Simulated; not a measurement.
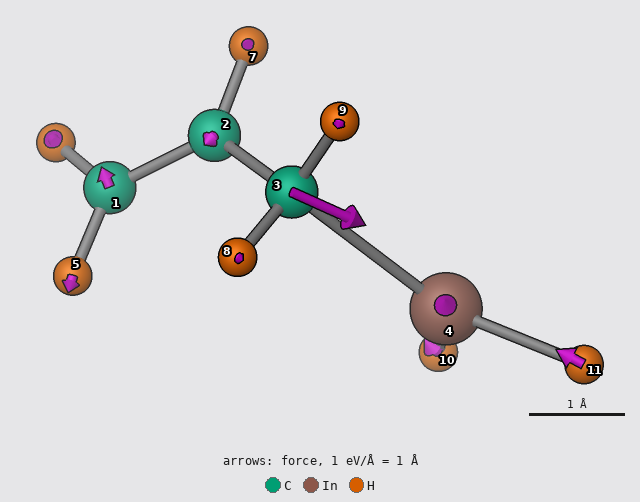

Starting geometry of C3H7In with the computed forces as purple arrows. A ball-and-stick model, seen from a free direction.

The start comes from GFN2-xTB.

All numbers below come from RKS PBE0-D4/def2-TZVP. (force threshold 0.005 eV/Å; at most 150 steps)

### What follows when this structure is relaxed?

It isn't relaxed: the largest force vector, on a C atom, is 0.97 eV/Å. The final displacements have little in common with the starting forces (cosine between the two patterns 0.10). An H atom moves most after the best rigid fit: 2.48 Å. Largest moves by element: H 2.48 Å, C 0.54 Å, In 0.41 Å. Near-neighbour distances that change, for instance: C–In 3.805 → 2.964 Å, C–In 3.046 → 2.544 Å, C–In 2.268 → 2.207 Å, H–In 1.768 → 1.716 Å. Among the angles between lasting bonds that change: C–C–In 107.2° → 85.1°, H–In–H 113.4° → 128.2°, C–In–H 124.3° → 112.8°. Among other motions, groups turn about C–In by about 90°. Over 34 accepted moves (38 points after the start) the energy falls by 0.185 eV. The largest force component goes from 0.67 to 0.0037 eV/Å. The line search rejected the trial steps at points 5, 28, 34, 37 of the run, counted from 0.

Time and hardware: the PBE0-D4/def2-TZVP relaxation behind this (11 atoms in its input) took 1.8 min of wall time on 4 threads of Arm Neoverse V1. The command was `dft run in.yaml --threads 4 --pin off --events-out ev --progress --plain --max-ram 10444MiB`. The host was shared, and the program was a development build.
